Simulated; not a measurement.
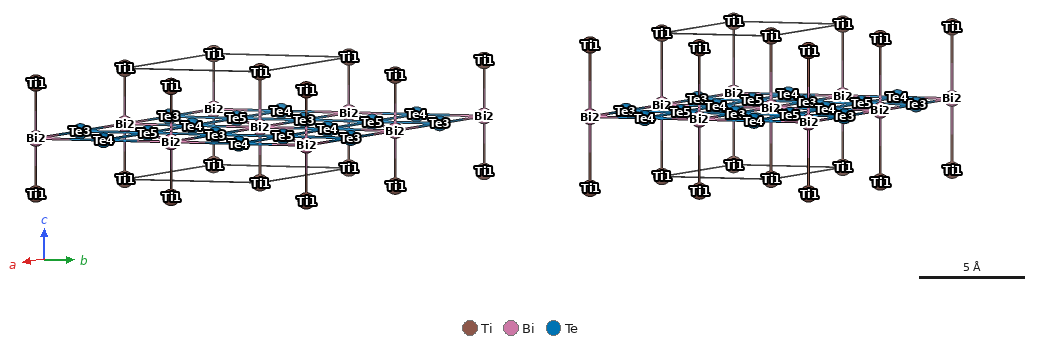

Two geometries of crystalline TiBiTe3 (a generated structure, set up in P6/mmm) (coarse preliminary run), drawn at one scale. One is the start of a relaxation, the other its converged end. Style: ball-and-stick. Shown: the cell of the calculation, repeated 2 × 2 × 1 with one cell outlined, from a free direction.

The calculation used an electronic-structure code, DFT PBE, scalar-relativistic, plane waves, PAW. Set-up: plane-wave cutoff 420 eV; k-point mesh 6 × 6 × 4; occupations gaussian; smearing width 0.1 eV; no spin polarisation; cell and atoms relaxed; force threshold 0.04 eV/Å; at most 70 steps.

### Which of the two is the end point?

The left one is the relaxed one. The atoms keep their places relative to the cell (all moves are under 0.005 Å). The drawn cell changes as follows: a = b 5.304 → 6.569 Å (+23.8 %), c 6.916 → 5.356 Å (−22.6 %); the volume changes by +18.8 %. Some distances before and after: Ti1–Bi2 3.458 → 2.678 Å, Bi2–Te3 2.652 → 3.285 Å, Te3–Te4 2.652 → 3.285 Å. The space group stays P6/mmm (No. 191). The energy falls by 2383 meV per atom in 10 accepted moves (12 points after the start). All forces vanish by symmetry, so only the cell relaxes. Pressure: 36.93 GPa at the start and −0.04 GPa at the end. At 2 points the geometry stayed and the basis and grid were re-selected for the new cell (energy shift of 43.2 meV per atom at most each time). Cost: 5.4 min on 1 thread of Intel(R) Xeon(R) Processor @ 2.50GHz (Skylake/Cascade Lake), on a shared host, peak memory 0.57 GiB.
